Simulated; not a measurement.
Consider WSeS (2H monolayer).

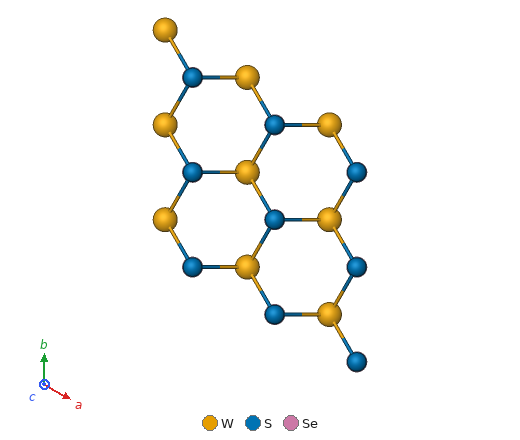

The structure (tungsten orange, sulfur blue, selenium pink). 3×3×1 cells are drawn.

The cell holds 3 atoms: 1 W, 1 S and 1 Se. Cell: a = 3.185 Å, b = 3.185 Å, c = 29.700 Å, α = 90.0°, β = 90.0°, γ = 120.0°. Vacuum lies along c.

```
W S Se
1.0
     3.18539    0.00000    0.00000
    -1.59270    2.75863    0.00000
     0.00000    0.00000   29.70000
W S Se
1 1 1
Direct
  0.33333 0.66667 0.50289
  0.66667 0.33333 0.55430
  0.66667 0.33333 0.44570
```

The structure was relaxed with LDA. The runs that relaxed it are not among those shown. Spin-orbit coupling is left out unless a run names it.

Gaps computed with an electronic-structure code without a self-energy: LDA 1.83 eV, LDA+SOC 1.51 eV and HSE06 2.40 eV.

What gap should G0W0 on LDA give (9×9×1 mesh, 347 empty bands, screening to 70 eV, PAW set soft_1 files)?

About 2.63 eV: on its mesh the run moves the gap from 1.88 eV by +0.74 eV. A band edge moves to another state on the way. Among the scalar-relativistic levels given, HSE06 is nearest (−0.23 eV). Spin-orbit coupling is not in that value; its −0.32 eV at the LDA level would bring it to about 2.30 eV. Bands and cutoff are finite, so the gap is not at the basis limit. The miss can reach some tenths of an eV and take either sign; the mesh is an error of its own. The mesh in the plane is coarse for a sheet; gap and any exciton binding can still move on denser ones. The many-body steps are scalar-relativistic: spin-orbit coupling is not in them.

Measured cost of this study's runs, whether or not they are used above (WSeS, 3 atoms, k-mesh 9×9×1, cutoff 420 eV), all on 1 × NVIDIA H100 80GB HBM3 (shared by up to 6 runs) with 3 threads of AMD EPYC 7R13 (Zen 3), shared host:

| run | level | empty bands | screening cutoff | frequencies | wall time |
| --- | --- | --- | --- | --- | --- |
| SCF and bands | LDA | – | – | – | 6.7 s |
| G0W0 | LDA | 347 | 70 eV | contour deformation | 44 s |
| SCF and bands | HSE06 | – | – | – | 31 s |
| SCF and bands | LDA, spin-orbit | – | – | – | 11 s |

[Paths, hosts, dates, memory and timing lines, banners, echoed tables and standing remarks are left out of the program output.]

[Logs are printed without paths, hosts, clocks, repeated set-up lines and the standing remarks that a program may print on its own settings, such as how far it seeks lower states.]

[Runs of the session that timed out or met a known fault of the program may be left out.]

[Cells called generated may have been cut or substituted from an entry of the Crystallography Open Database or the Materials Project.]

[Hosts, paths, dates, database ids (printed as entryN), source tags and the programs' standing remarks are cut or masked in the printed files.]
